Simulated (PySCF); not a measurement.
**Energy and gradient calculation, with input and output: C3H6O2**

C3H6O2 (1,3-dioxolane), SMILES C1COCO1, computed with HF/3-21G, RHF (PySCF 2.14.0).

The geometry comes from this level: PBE0-D4/def2-TZVP.

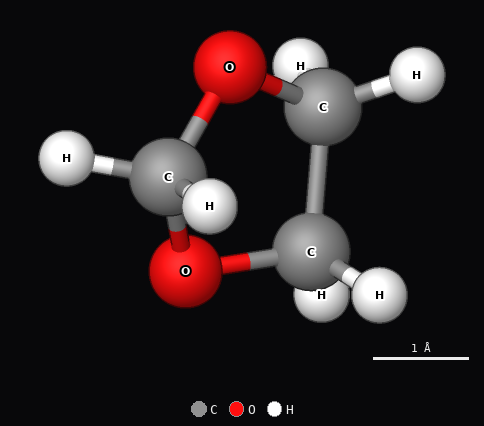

Figure 1. The structure as given in the input (ball-and-stick view, seen at a tilt). Bond lengths as drawn: C–C 1.53 Å, C–H 1.09 to 1.10 Å and C–O 1.39 to 1.42 Å.

## Input file (run.py)
```python
# 1,3-dioxolane
import pyscf.grad
from pyscf import gto, scf

molecule = gto.Mole()
molecule.atom = [
    ('C', (0.016870, 1.007810, -0.451330)),
    ('C', (-0.004790, -0.434120, -0.952120)),
    ('O', (-0.587630, -1.133270, 0.127610)),
    ('C', (-0.067020, -0.497850, 1.254910)),
    ('O', (-0.003650, 0.876750, 0.961780)),
    ('H', (0.913380, 1.547890, -0.769090)),
    ('H', (-0.868390, 1.566670, -0.769480)),
    ('H', (-0.617960, -0.586160, -1.839710)),
    ('H', (1.011500, -0.804150, -1.145340)),
    ('H', (0.943920, -0.877910, 1.481700)),
    ('H', (-0.736210, -0.665670, 2.101080)),
]
molecule.verbose = 4
molecule.max_memory = 1860
molecule.basis = '3-21g'
molecule.build()

calc0 = scf.RHF(molecule)
calc0.conv_tol = 1e-10
calc0.kernel()
if not calc0.converged:
    calc0 = calc0.newton().run(calc0.mo_coeff, calc0.mo_occ)

e_final = calc0.e_tot
print('E(%s) = %.9f' % ('HF', e_final))
grad = calc0.Gradients().kernel()
dip = calc0.dip_moment()
pop, q = calc0.mulliken_pop()
```

Machine: 1 thread of Intel Xeon @ 2.50GHz (Skylake/Cascade Lake), 189 GiB of memory available, shared host.

Launch command:
```bash
OMP_NUM_THREADS=1 python run.py
```

## Output
```
PySCF version 2.14.0

[INPUT] num. atoms = 11
[INPUT] num. electrons = 40
[INPUT] charge = 0
[INPUT] spin (= nelec alpha-beta = 2S) = 0
[INPUT] symmetry False subgroup None
[INPUT] Mole.unit = angstrom
[INPUT] Symbol           X                Y                Z      unit          X                Y                Z       unit  Magmom
[INPUT]  1 C      0.016870000000   1.007810000000  -0.451330000000 AA    0.031879679721   1.904484885598  -0.852890091800 Bohr   0.0
[INPUT]  2 C     -0.004790000000  -0.434120000000  -0.952120000000 AA   -0.009051788137  -0.820367905196  -1.799246037721 Bohr   0.0
[INPUT]  3 O     -0.587630000000  -1.133270000000   0.127610000000 AA   -1.110459762578  -2.141569925186   0.241147950756 Bohr   0.0
[INPUT]  4 C     -0.067020000000  -0.497850000000   1.254910000000 AA   -0.126649444868  -0.940800151115   2.371436210978 Bohr   0.0
[INPUT]  5 O     -0.003650000000   0.876750000000   0.961780000000 AA   -0.006897500355   1.656817379712   1.817500792084 Bohr   0.0
[INPUT]  6 H      0.913380000000   1.547890000000  -0.769090000000 AA    1.726038047655   2.925088170953  -1.453369465142 Bohr   0.0
[INPUT]  7 H     -0.868390000000   1.566670000000  -0.769480000000 AA   -1.641019269311   2.960577227572  -1.454106458330 Bohr   0.0
[INPUT]  8 H     -0.617960000000  -0.586160000000  -1.839710000000 AA   -1.167775155936  -1.107681865175  -3.476548048624 Bohr   0.0
[INPUT]  9 H      1.011500000000  -0.804150000000  -1.145340000000 AA    1.911457974998  -1.519623263069  -2.164378919509 Bohr   0.0
[INPUT] 10 H      0.943920000000  -0.877910000000   1.481700000000 AA    1.783750283499  -1.659009462017   2.800007198768 Bohr   0.0
[INPUT] 11 H     -0.736210000000  -0.665670000000   2.101080000000 AA   -1.391235270166  -1.257933989339   3.970465765801 Bohr   0.0

nuclear repulsion = 195.427327069158
number of shells = 37
number of NR pGTOs = 93
number of NR cGTOs = 57
basis = 3-21g
ecp = {}

******** <class 'pyscf.scf.hf.RHF'> ********
method = RHF
initial guess = minao
damping factor = 0
level_shift factor = 0
DIIS = <class 'pyscf.scf.diis.CDIIS'>
diis_start_cycle = 1
diis_space = 8
diis_damp = 0
SCF conv_tol = 1e-10
SCF conv_tol_grad = None
SCF max_cycles = 50
direct_scf = True
direct_scf_tol = 1e-13
Set gradient conv threshold to 1e-05
Initial guess from minao.
init E= -266.367918975728
  HOMO = -0.296892663286092  LUMO = 0.187564068360655  gap/eV = 13.18274
cycle= 1 E= -265.192191535165  delta_E= 1.18  |g|= 0.678  |ddm|= 3.07
  HOMO = -0.390990406421194  LUMO = 0.223655076782698  gap/eV = 16.72536
cycle= 2 E= -265.280311432354  delta_E= -0.0881  |g|= 0.372  |ddm|= 0.751
  HOMO = -0.417713033381747  LUMO = 0.252737699333107  gap/eV = 18.24389
cycle= 3 E= -265.304775341495  delta_E= -0.0245  |g|= 0.0475  |ddm|= 0.276
  HOMO = -0.409637579443542  LUMO = 0.259049543499134  gap/eV = 18.19590
cycle= 4 E= -265.305559842747  delta_E= -0.000785  |g|= 0.0118  |ddm|= 0.0706
  HOMO = -0.413664245378752  LUMO = 0.25805135557911  gap/eV = 18.27831
cycle= 5 E= -265.305613096268  delta_E= -5.33e-05  |g|= 0.00291  |ddm|= 0.0212
  HOMO = -0.413671317928024  LUMO = 0.258102081119804  gap/eV = 18.27989
cycle= 6 E= -265.305618241783  delta_E= -5.15e-06  |g|= 0.000556  |ddm|= 0.00884
  HOMO = -0.413756366676294  LUMO = 0.2581170420804  gap/eV = 18.28261
cycle= 7 E= -265.305618393403  delta_E= -1.52e-07  |g|= 0.000162  |ddm|= 0.00131
  HOMO = -0.413783381976917  LUMO = 0.258115437267446  gap/eV = 18.28330
cycle= 8 E= -265.305618399927  delta_E= -6.52e-09  |g|= 4.42e-05  |ddm|= 0.000194
  HOMO = -0.413779208657587  LUMO = 0.258114219376821  gap/eV = 18.28315
cycle= 9 E= -265.305618400599  delta_E= -6.72e-10  |g|= 7.03e-06  |ddm|= 7.54e-05
  HOMO = -0.413779307815272  LUMO = 0.258114284562684  gap/eV = 18.28316
cycle= 10 E= -265.305618400631  delta_E= -3.18e-11  |g|= 2.5e-06  |ddm|= 1.65e-05
  HOMO = -0.413779485248835  LUMO = 0.258114222050997  gap/eV = 18.28316
```

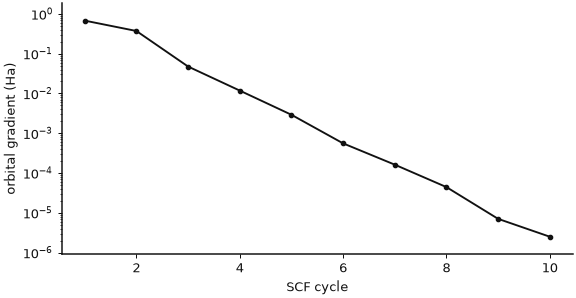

Figure 2. Convergence of the self-consistent field: orbital gradient against the SCF cycle. The residual falls at every step.

```
Extra cycle  E= -265.305618400634  delta_E= -2.73e-12  |g|= 1.18e-06  |ddm|= 4.45e-06
converged SCF energy = -265.305618400634
E(HF) = -265.305618401

******** <class 'pyscf.grad.rhf.Gradients'> for <class 'pyscf.scf.hf.RHF'> ********
unit = Eh/Bohr
--------------- RHF gradients ---------------
         x                y                z
0 C    -0.0015950139    -0.0295534035     0.0269431900
1 C    -0.0089855968     0.0058563767     0.0412629908
2 O     0.0116741072     0.0161088193     0.0003165037
3 C    -0.0067420201     0.0216051965    -0.0533586207
4 O    -0.0015309499    -0.0128634433    -0.0130882511
5 H     0.0080261039     0.0052675563    -0.0022844963
6 H    -0.0077690760     0.0057981930    -0.0020285377
7 H    -0.0053793665    -0.0022117882    -0.0067291124
8 H     0.0085582772    -0.0040640002    -0.0021102140
9 H     0.0117536659    -0.0044044774     0.0024272039
10 H    -0.0080101309    -0.0015390291     0.0086493437
----------------------------------------------
Dipole moment(X, Y, Z, Debye):  1.03821,  0.09555, -1.57560
 ** Mulliken pop  **
pop of  0 C 1s            1.98836
pop of  0 C 2s            0.36453
pop of  0 C 3s            0.99811
pop of  0 C 2px           0.58001
pop of  0 C 2py           0.57115
pop of  0 C 2pz           0.42331
pop of  0 C 3px           0.57184
pop of  0 C 3py           0.37665
pop of  0 C 3pz           0.21596
pop of  1 C 1s            1.98885
pop of  1 C 2s            0.36163
pop of  1 C 3s            1.02682
pop of  1 C 2px           0.55349
pop of  1 C 2py           0.51948
pop of  1 C 2pz           0.50451
pop of  1 C 3px           0.50917
pop of  1 C 3py           0.30973
pop of  1 C 3pz           0.37727
pop of  2 O 1s            1.98647
pop of  2 O 2s            0.41072
pop of  2 O 3s            1.52632
pop of  2 O 2px           0.79432
pop of  2 O 2py           0.76289
pop of  2 O 2pz           0.54335
pop of  2 O 3px           0.97782
pop of  2 O 3py           0.97162
pop of  2 O 3pz           0.67758
pop of  3 C 1s            1.98750
pop of  3 C 2s            0.38578
pop of  3 C 3s            0.86554
pop of  3 C 2px           0.57788
pop of  3 C 2py           0.42756
pop of  3 C 2pz           0.51223
pop of  3 C 3px           0.49627
pop of  3 C 3py           0.17831
pop of  3 C 3pz           0.30239
pop of  4 O 1s            1.98649
pop of  4 O 2s            0.40897
pop of  4 O 3s            1.52504
pop of  4 O 2px           0.87094
pop of  4 O 2py           0.62897
pop of  4 O 2pz           0.60107
pop of  4 O 3px           1.02980
pop of  4 O 3py           0.82240
pop of  4 O 3pz           0.79199
pop of  5 H 1s            0.47994
pop of  5 H 2s            0.30850
pop of  6 H 1s            0.47967
pop of  6 H 2s            0.29868
pop of  7 H 1s            0.47733
pop of  7 H 2s            0.28594
pop of  8 H 1s            0.47703
pop of  8 H 2s            0.31309
pop of  9 H 1s            0.48963
pop of  9 H 2s            0.32631
pop of  10 H 1s           0.48908
pop of  10 H 2s           0.28371
 ** Mulliken atomic charges  **
charge of    0C =     -0.08992
charge of    1C =     -0.15095
charge of    2O =     -0.65109
charge of    3C =      0.26654
charge of    4O =     -0.66568
charge of    5H =      0.21156
charge of    6H =      0.22165
charge of    7H =      0.23673
charge of    8H =      0.20988
charge of    9H =      0.18406
charge of   10H =      0.22721
```

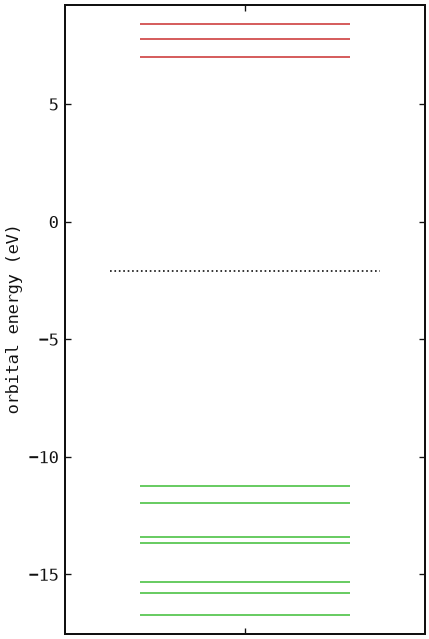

Figure 3. Orbital energies near the frontier; the dotted line parts filled from empty levels, and levels within 0.02 eV of each other stand side by side. Highest filled −11.26 eV, lowest empty 7.02 eV, 18.28 eV apart.

## Summary

| quantity | value |
| --- | --- |
| outcome | converged |
| total energy | −265.305618 hartree |
| basis functions | 57 |
| largest force | 2.980 eV/Å |
| HOMO | −11.26 eV |
| LUMO | 7.02 eV |
| dipole moment | 1.89 D |
| wall time | 5.1 s |
| peak memory | 0.13 GiB |
